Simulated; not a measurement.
# Quasiparticle gap of AsP (honeycomb bilayer), part 2 of 2

How far does one-shot GW move the PBE gap of AsP (honeycomb bilayer)?

PBE, then G0W0 on it, plane waves, PAW. Known limits of the many-body steps: not at the basis limit; coarse mesh for a sheet; no spin-orbit coupling.

So far. Step 3 (The PBE band structure): The gap is indirect, with the least direct gap 0.78 eV higher.

## 4. G0W0 on the 6×6×1 mesh

G0W0 replaces the xc potential by the self-energy, built once from these orbitals. Only a window of levels is corrected, while the sums run over the empty bands that the input names.

This step: G0W0 on PBE, plane waves, PAW.

input.yaml reads:

```yaml
crystal:
  lattice:
    - [3.4288969082, 0.0, 0.0]
    - [-1.7144484541, 2.9695118294, 0.0]
    - [0.0, 0.0, 34.6]
  atoms:
    - { symbol: P, position: [0.3333333333, 0.6666666667, 0.4559815714] }
    - { symbol: As, position: [0.6666666667, 0.3333333333, 0.417764162] }
    - { symbol: P, position: [0.3333333333, 0.6666666667, 0.582235838] }
    - { symbol: As, position: [0.6666666667, 0.3333333333, 0.5440271961] }
  periodic: [true, true, false]
kpoints:
  mp_grid: { grid: [6, 6, 1] }
hamiltonian:
  xc: pbe
scf:
  occupations: { method: fixed }
  convergence: { dr2_threshold: 1.0e-10 }
gw:
  n_empty_bands: 519
  ecut_chi: 75.0
  qp_bands: [v2, c2]
  qp_kpoints: band_edges
  screening: { model: contour_deformation }
```

Launch:

```console
$ dft run input.yaml --threads 4 --pin off --max-ram 17510MiB --backend cpu --events-out ev --progress --plain --runs-dir out
```

Numbers of over 12 decimals in the logs are rounded to 6 here.

The log of the run:

```text
[...]
Crystal: 4 atoms, lattice volume = 352.302 Å³
Basis set: ecut = 420 eV, 6859 PW (Γ)
Bands: 24, of which v1, the nominal top of the filled ones, is band 20 counted from 1 (19 counted from 0)
Symmetry: 6 space group operations
[...]
k-points: 7 of 36 (time reversal used)
[...]
SCF iter   1: F=—  HF=-11223.334628 eV  |F-HF|=—  |Δ(HF+E_count)|=         —  Δρ=1.29e-3  dr2=1.17e-1  ethr=1.77e-3  ⟨swp⟩=6.6  Hψ=810  notcnv=0  defer=13
[...]
SCF iter  11: F=-11223.319908 eV  HF=-11223.319908 eV  |F-HF|=4.73e-11  |Δ(HF+E_count)|=  8.51e-10  Δρ=7.09e-8  dr2=2.26e-11  ethr=1.00e-12  ⟨swp⟩=11.1  Hψ=828  notcnv=0
SCF 1 converged in 11 iterations: F = -11223.319908 eV  dr2 = 2.26e-11
[...]
G₀W₀ screening: q 1/7
[... further progress lines ...]
SCF converged after 11 iterations
Free energy (F): -11223.319908 eV
[...]
Internal energy: -11223.319908 eV  (E = F + TS)
E sigma→0 (E₀):  -11223.319908 eV
Fermi energy:    -5.149876 eV
[...]
--- Band table (eV; the first three rows and the last of 7) ---
  k-point 0: bands = [... 16 lower, -5.9523, -5.5582, -5.5582, -5.2029, -3.0719, -2.4619, -2.1789, -2.1789]
  k-point 1: bands = [... 16 lower, -6.7025, -6.6836, -6.2866, -5.1499, -3.3337, -2.8352, -1.4564, -1.1342]
  k-point 2: bands = [... 16 lower, -7.6320, -7.2329, -6.5653, -6.1747, -4.3211, -3.4178, -2.0130, -1.1501]
  k-point 6: bands = [... 16 lower, -8.1706, -8.1479, -7.3116, -7.2156, -4.2897, -3.1714, -1.4712, -1.3114]
--- G₀W₀: contour deformation, 7 samples at zero and on the imaginary axis and 2 off it, 36 q-points, 519 empty bands' worth ---
  eigenvalues of the whole cell's RPA ε∞ on this k-mesh (on a slab, of 1 + 4πα/V) = 1.2178, 4.6197, 4.6197; static W/v taken at q = 0 is 0.405831
  gw.qp_kpoints: band_edges: 6 of 7 stored k-points solved, in 1 pass; an edge of the gap read off the rows below is read off those points alone
    valence top: of the k-points left out ik 5 came nearest to being solved in a further pass, in band 20 (counted from 1, as in the quasiparticle table): it holds the edge there only if its correction is more favourable than any solved in that band by at least 1.387 eV; those differ by 0.042 eV
    conduction bottom: of the k-points left out ik 5 came nearest to being solved in a further pass, in band 21 (counted from 1, as in the quasiparticle table): it holds the edge there only if its correction is more favourable than any solved in that band by at least 1.037 eV; those differ by 0.334 eV
    ik  band        ε_KS         Σx   Σc(E_QP)       V_xc       Z   E_QP_lin       E_QP  E_QP is
     0    19     -5.5582   -16.5273     1.1023   -15.0651  0.7412    -5.9207    -5.9181  root
     0    20     -5.2029   -14.2797     1.0606   -12.7424  0.7351    -5.6854    -5.6797  root
     0    21     -3.0719   -10.0423    -3.9448   -14.6063  0.7559    -2.4407    -2.4528  root
     0    22     -2.4619   -10.0514    -4.0974   -14.7647  0.7483    -1.8353    -1.8461  root
     1    19     -6.2866   -16.3811     1.3282   -14.6578  0.7329    -6.6826    -6.6816  root
     1    20     -5.1499   -14.9443     1.0957   -13.3896  0.7342    -5.6136    -5.6089  root
     1    21     -3.3337    -9.0852    -3.7065   -13.2792  0.7421    -2.8413    -2.8463  root
     1    22     -2.8352    -8.9340    -3.7985   -13.2159  0.7395    -2.3474    -2.3517  root
     2    19     -6.5653   -15.3985     1.5488   -13.3697  0.7208    -7.0532    -7.0453  root
     2    20     -6.1747   -15.2547     1.4648   -13.3198  0.7189    -6.6491    -6.6447  root
     2    21     -4.3211    -8.4872    -3.3184   -12.1650  0.7548    -3.9593    -3.9618  root
     2    22     -3.4178    -8.5555    -3.5853   -12.5345  0.7467    -3.0201    -3.0241  root
     3    19     -7.5924   -16.5726     1.9026   -14.2187  0.7199    -8.0528    -8.0437  root
     3    20     -6.9091   -15.4143     1.7679   -13.1534  0.7069    -7.4061    -7.4022  root
     3    21     -3.9905    -8.3177    -3.5613   -12.2488  0.7532    -3.6175    -3.6208  root
     3    22     -3.6314    -8.2280    -3.6018   -12.2136  0.7503    -3.2465    -3.2476  root
     4    19     -6.3850   -14.9626     1.6136   -12.8244  0.7185    -6.9193    -6.9097  root
     4    20     -5.5939   -15.5034     1.2725   -13.7795  0.7274    -6.0480    -6.0451  root
     4    21     -2.8140    -8.8724    -3.6465   -12.9483  0.7375    -2.3809    -2.3847  root
     4    22     -2.3463    -8.6153    -3.8779   -12.9434  0.7379    -1.8860    -1.8961  root
     6    19     -7.3116   -16.1485     1.8863   -13.7835  0.7250    -7.7979    -7.7903  root
     6    20     -7.2156   -16.0732     2.0836   -13.5180  0.6882    -7.6835    -7.6871  root
     6    21     -4.2897    -7.2974    -3.2723   -10.8549  0.7526    -4.0031    -4.0046  root
     6    22     -3.1714    -7.5898    -3.6716   -11.6340  0.7363    -2.7942    -2.7988  root
```

Run time: 5.5 min. Hardware: 4 threads of Arm Neoverse V2, shared host; peak memory 5.6 GiB.

This step gave:

```yaml
bands_summed: 539
plane_waves_in_the_screening_matrix: 559
q_points_in_the_mesh: 36
g0w0_gap_on_the_mesh: 1.604 eV
k_of_the_valence_top: 0, 0.1667, 0
k_of_the_conduction_bottom: 0.3333, 0.3333, 0
starting_gap_on_the_mesh: 0.8288 eV
z_at_the_valence_top: 0.7342
z_at_the_conduction_bottom: 0.7526
least_direct_g0w0_gap_on_the_computed_points: 2.683 eV
```

The gap on the mesh goes from 0.83 eV to 1.60 eV, a correction of +0.78 eV, though a band edge has moved to another state. The start differs from the 0.77 eV found before because this mesh misses an edge.

Limits: finite bands, cutoff and mesh; coarse mesh for a sheet; no spin-orbit coupling. v1 is the top filled band, c1 the lowest empty one. Levels before and after the correction, in eV, zero at the valence-band top of each column:

```csv
,conduction bottom,valence top
Kohn-Sham,0.83,0.00
G0W0,1.60,0.00
```

```csv
,level,occupation,energy (eV)
Kohn-Sham,(0 0.167 0) v2,2,-1.137
Kohn-Sham,(0 0.167 0) v1,2,0.000
Kohn-Sham,(0 0.167 0) c1,0,1.816
Kohn-Sham,(0 0.167 0) c2,0,2.315
Kohn-Sham,(0.333 0.333 0) v2,2,-2.162
Kohn-Sham,(0.333 0.333 0) v1,2,-2.066
Kohn-Sham,(0.333 0.333 0) c1,0,0.860
Kohn-Sham,(0.333 0.333 0) c2,0,1.979
G0W0,(0 0.167 0) v2,2,-1.073
G0W0,(0 0.167 0) v1,2,0.000
G0W0,(0 0.167 0) c1,0,2.763
G0W0,(0 0.167 0) c2,0,3.257
G0W0,(0.333 0.333 0) v2,2,-2.181
G0W0,(0.333 0.333 0) v1,2,-2.078
G0W0,(0.333 0.333 0) c1,0,1.604
G0W0,(0.333 0.333 0) c2,0,2.810
```

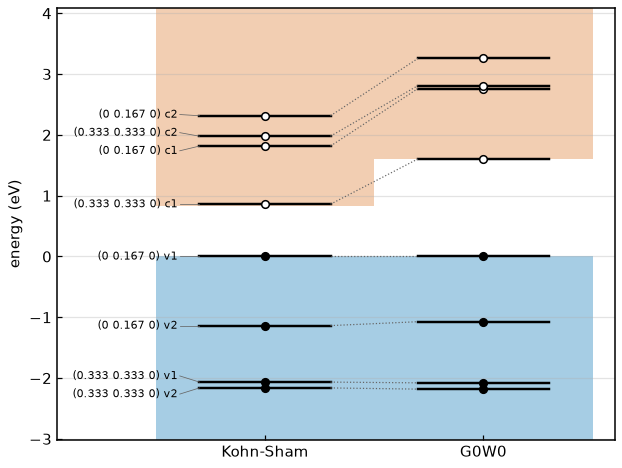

Levels before and after the correction. Shaded: valence and conduction bands. Filled marks are occupied levels, open marks empty ones.

The parts of the quasiparticle energy at the two band edges (eV; QP = start + Σx + Σc − Vxc):

```csv
run,edge,start,Σx,Σc,Vxc,Z,QP
G0W0,valence top,-5.15,-14.94,1.10,-13.39,0.73,-5.61
G0W0,conduction bottom,-4.29,-7.30,-3.27,-10.85,0.75,-4.00
```

 Where G0W0 reorders the edges (G0W0), the two states listed lie further apart at the start than the starting gap.

## 5. What spin-orbit coupling does to the gap

The many-body steps leave out spin-orbit coupling, so its effect is taken from a two-component run, with twice the bands.

This step: DFT, PBE with spin-orbit coupling, plane waves, PAW.

input.yaml, the sections that differ from step 4:

```yaml
kpoints:
  mp_grid: { grid: [6, 6, 1] }
  band_path:
    path:
      - [0.0, 0.0, 0.0]
      - [0.5, 0.0, 0.0]
      - [0.3333333333, 0.3333333333, 0.0]
      - [0.0666666667, 0.0666666667, 0.0]
      - [0.35, 0.0, 0.0]
      - [0.25, 0.0, 0.0]
    npoints: 1
scf:
  occupations: { method: fermi_dirac, width: 0.02 }
  n_extra_bands: 10
magnetization:
  noncollinear: true
  spin_orbit: true
output:
  eigenvalues: true
  forces: true
  stress: true
  write_density: true
  write_potential: true
  elf: true
  volumetric_format: npy
# crystal, hamiltonian: as in step 4
# gw: removed
```

The log of the run:

```text
[...]
non-collinear run that drives no moment, with spin-orbit: no starting moment large enough to seed its density (crystal.atoms[].spin), no starting occupations that ask for one, no magnetisation constraint and no magnetic field, so the semilocal B_xc is pinned to zero
Crystal: 4 atoms, lattice volume = 352.302 Å³
Basis set: ecut = 420 eV, 6859 PW (Γ), exchange–correlation on 48×48×480 points (8 copies of the dense FFT grid, shifted against one another)
Bands: 50, of which v1, the nominal top of the filled ones, is band 40 counted from 1 (39 counted from 0)
Symmetry: 6 space group operations + 6 with time reversal
[...]
k-points: 7 of 36 (time reversal used)
Projection manifold: j_resolved (fully-relativistic pseudo-atomic orbitals)
[...]
SCF iter   1: F=—  HF=-11223.769524 eV  |F-HF|=—  |Δ(HF+E_count)|=         —  Δρ=1.66e-2  dr2=1.24e0  dr2_m=0.00e0 (ungated)  ethr=3.10e-3  |M|=0.00e0 ∫|m|=0.00e0 μB  |m|>n=0.0e0 m-floor=0.0e0 τ_xc=0.0e0  β_m=0.30  ⟨swp⟩=11.0  Hψ=2077  notcnv=0
[...]
spin=Noncollinear: Resta preconditioning applied to the charge; magnetization (m_x, m_y, m_z) channels mix plain (no charge-response kernel on spin).
SCF iter   2: F=—  HF=-11223.652635 eV  |F-HF|=—  |Δ(HF+E_count)|=   1.17e-1  Δρ=1.13e-2  dr2=5.29e-1  dr2_m=0.00e0 (ungated)  ethr=3.10e-3  |M|=0.00e0 ∫|m|=0.00e0 μB  |m|>n=0.0e0 m-floor=0.0e0 τ_xc=0.0e0  β_m=0.36  ⟨swp⟩=2.9  Hψ=491  notcnv=0  defer=26
[...]
SCF iter  10: F=-11223.579841 eV  HF=-11223.579841 eV  |F-HF|=1.82e-9  |Δ(HF+E_count)|=   1.73e-7  Δρ=1.76e-6  dr2=2.06e-8  dr2_m=0.00e0 (ungated)  ethr=2.50e-10  |M|=0.00e0 ∫|m|=0.00e0 μB  |m|>n=0.0e0 m-floor=0.0e0 τ_xc=0.0e0  ⟨swp⟩=25.6  Hψ=3514  notcnv=0
SCF 1 converged in 10 iterations: F = -11223.579841 eV  dr2 = 2.06e-8
[...]
SCF converged after 10 iterations
Magnetization: |M| = 0.0000 μB,  M = (+0.0000, +0.0000, +0.0000) μB
Absolute magnetization: 0.0000 μB (∫|m|)
  site 0: m = (+0.0000, +0.0000, +0.0000) μB, |m| = 0.0000 μB  (R = 0.98 Å)
  site 1: m = (+0.0000, +0.0000, +0.0000) μB, |m| = 0.0000 μB  (R = 0.98 Å)
  site 2: m = (+0.0000, +0.0000, +0.0000) μB, |m| = 0.0000 μB  (R = 0.98 Å)
  site 3: m = (+0.0000, +0.0000, +0.0000) μB, |m| = 0.0000 μB  (R = 0.98 Å)
Free energy (F): -11223.579841 eV
[...]
Internal energy: -11223.579841 eV  (E = F + TS)
E sigma→0 (E₀):  -11223.579841 eV
Fermi energy:    -4.736405 eV
[...]
--- Forces (eV/Å), atoms counted from 1 ---
  atom   1  P      0.00000000     0.00000000    -0.09165388
  atom   2  As     0.00000000     0.00000000    -0.06626767
  atom   3  P      0.00000000     0.00000000     0.05177453
  atom   4  As     0.00000000     0.00000000     0.10617331
  max |Σ_I F_I| component: 2.63e-5 eV/Å
--- 2D stress c σ (N/m, compression-positive) ---
        2.030406       0.000000       0.000000
        0.000000       2.030406       0.000000
        0.000000       0.000000       0.000000
  P = ½ c Tr σ = 2.0304 N/m
--- Band table (eV; the first three rows and the last of 7) ---
  k-point 0: bands = [... 36 lower, -5.4891, -5.4891, -5.1899, -5.1899, -3.0745, -3.0745, -2.4715, -2.4715, ... 6 higher]
  k-point 1: bands = [... 36 lower, -6.2890, -6.2874, -5.1626, -5.1340, -3.3450, -3.3233, -2.8535, -2.8213, ... 6 higher]
  k-point 2: bands = [... 36 lower, -6.5870, -6.5380, -6.1941, -6.1522, -4.3387, -4.3016, -3.4405, -3.3963, ... 6 higher]
  k-point 6: bands = [... 36 lower, -7.3420, -7.3046, -7.2240, -7.1865, -4.3149, -4.2631, -3.2029, -3.1409, ... 6 higher]
  ° read free of the cell's end (the report's vacuum.weakly_bound_levels)
```

Wall time 15 s (4 threads); peak memory 1.6 GiB; 58 s of CPU time.

This step gave:

```
gap                             : 0.7405 eV
valence top at                  : k = (0.067, 0.067, 0.000)
conduction bottom at            : k = (0.350, 0.000, 0.000)
least direct gap                : 1.506 eV
cell height                     : 34.6 Å
thickness between outer atoms   : 5.691 Å
ionisation potential (top face) : 5.524 eV
electron affinity (top face)    : 4.784 eV
```

The gap stands −0.03 eV against PBE.

With spin-orbit coupling the PBE gap goes from 0.767 eV to 0.740 eV, a change of −0.026 eV, read at the same corners and edge points and on the mesh. Added to the G0W0 gap, 1.604 eV, it gives 1.578 eV.

## 6. Results

```json
{
  "PBE gap": "0.77 eV, indirect",
  "G0W0 gap on the mesh": "1.60 eV, from k = (0.000, 0.167, 0.000) to k = (0.333, 0.333, 0.000)",
  "with the spin-orbit change": "1.58 eV",
  "GW settings": "6×6×1 mesh, 519 empty bands, screening to 75 eV",
  "known limits": "not at the basis limit; coarse mesh for a sheet"
}
```

G0W0 changes the gap by +0.78 eV, from 0.83 eV to 1.60 eV on the mesh. The two states that bound the G0W0 gap shift by −0.46 and +0.29 eV on the run's own scale; in a sheet such absolute shifts are far from their band limit. G0W0 reorders the edges: its gap runs from (0.000, 0.167, 0.000) to (0.333, 0.333, 0.000), states that lie 0.86 eV apart in PBE. Like for like they move by +0.74 eV; the correction varies over the zone, so a rigid shift is only rough here. Z is 0.73 and 0.75 at the edges, as usual for well-defined quasiparticles. The GW step took 5.5 min, about 88 times the 3.8 s of the PBE step. The run is at finite bands, cutoff and mesh; with a second rung (230 bands and 41 eV gave 1.46 eV, 539 bands and 75 eV 1.60 eV), a line in one over the bands estimates the limit at 1.71 eV on this mesh. The mesh in the plane is coarse for a sheet; gap and any exciton binding can still move on denser ones.

[Paths, hosts, dates, memory and timing lines, banners, echoed tables and standing remarks are left out of the program output.]

[Logs are printed without paths, hosts, clocks, repeated set-up lines and the standing remarks that a program may print on its own settings, such as how far it seeks lower states.]

[Runs of the session that timed out or met a known fault of the program may be left out.]

[Cells called generated may have been cut or substituted from an entry of the Crystallography Open Database or the Materials Project.]

[Hosts, paths, dates, database ids (printed as entryN), source tags and the programs' standing remarks are cut or masked in the printed files.]
